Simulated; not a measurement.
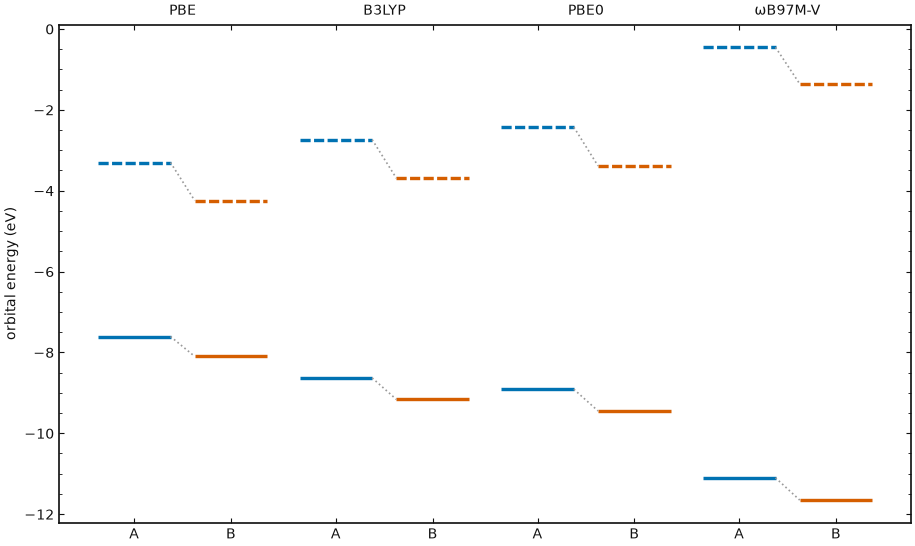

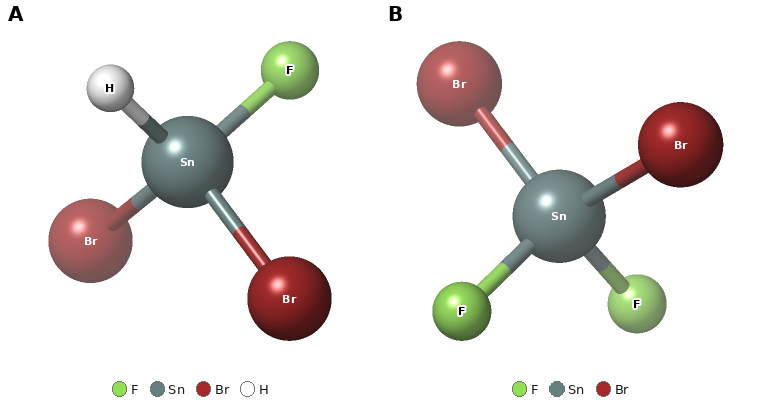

One change: A, SnHBr₂F (SMILES [F][SnH]([Br])[Br]), becomes B, SnBr₂F₂ (SMILES [F][Sn]([F])([Br])[Br]). H on Sn is replaced by F. HOMO (solid) and LUMO (dashed) computed in def2-TZVPP at PBE0-D4/def2-TZVP geometries, both minima by their frequencies, gas phase.

Question: What does the change do to HOMO and LUMO?

Answer: PBE: the HOMO falls by 0.49 eV, the LUMO falls by 0.94 eV, and the separation goes from 4.30 to 3.85 eV. B3LYP: the HOMO falls by 0.53 eV, the LUMO falls by 0.95 eV, and the separation goes from 5.89 to 5.47 eV. PBE0: the HOMO falls by 0.54 eV, the LUMO falls by 0.96 eV, and the separation goes from 6.48 to 6.06 eV. ωB97M-V: the HOMO falls by 0.55 eV, the LUMO falls by 0.90 eV, and the separation goes from 10.65 to 10.29 eV.

Question: Do the functionals agree on the effect?

Answer: They agree on the direction for both levels; the HOMO shift lies between −0.55 and −0.49 eV and the LUMO shift between −0.96 and −0.90 eV, while the separations themselves differ by up to 6.4 eV between functionals.

Known limits of this run: core potentials past krypton; spin-orbit coupling is left out, and with Sn it can shift these values.
